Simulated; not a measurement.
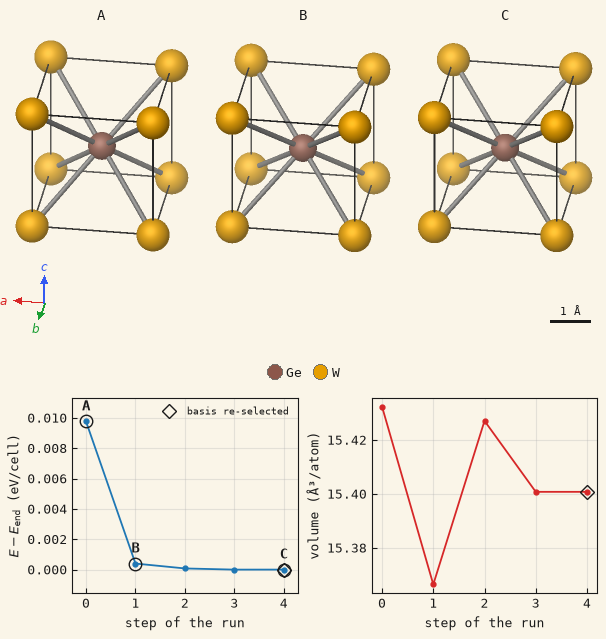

Frames of a relaxation of a crystal of GeW (built on the CuAu (L1_0)_123 type), marked on the history of the run. A ball-and-stick model of the cell of the calculation, seen from a free direction.

Case: CuAu (L1_0) type (P4/mmm, No. 123).

Level of theory: DFT PBE, scalar-relativistic, plane waves, PAW. Set-up: plane-wave cutoff 420 eV; k-point mesh 18 × 18 × 18; occupations gaussian; smearing width 0.1 eV; no spin polarisation; cell and atoms relaxed; force threshold 0.01 eV/Å; at most 80 steps.

Q: Describe the path.

A: The atoms keep their places relative to the cell (all moves are under 0.005 Å). The drawn cell changes as follows: a = b 3.097 → 3.135 Å (+1.2 %), c 3.219 → 3.135 Å (−2.6 %); the volume changes by −0.2 %. Near-neighbour distances that change, for instance: W–W 3.219 → 3.135 Å, W–W 3.097 → 3.135 Å. The space group (tolerance 0.01 Å) goes from P4/mmm (No. 123) to Pm-3m (No. 221). The energy falls by 9.8 meV per cell of the calculation in 3 accepted moves (4 points after the start). All forces vanish by symmetry, so only the cell relaxes. The pressure goes from −0.37 to 0.01 GPa. At 1 point the geometry stayed and the basis and grid were re-selected for the new cell (energy shift of less than 0.05 meV per cell of the calculation at most each time). Cost: 2.5 min on 1 thread of Arm Neoverse N1 (shared host), peak memory 0.56 GiB. Energy changes below include the shifts from bases selected anew. From step 0 to 1: volume −0.4 %, energy −9.4 meV per cell of the calculation. From step 1 to 4: volume +0.2 %, energy −0.4 meV per cell of the calculation.

```csv
step,"E − E(0), meV/atom","pressure, GPa","volume, Å³/atom",note
0,0.00,-0.37,15.432,
1,-4.68,0.48,15.366,
2,-4.84,-0.34,15.427,
3,-4.88,0.01,15.401,
4,-4.88,0.01,15.401,"same geometry, new basis"
```
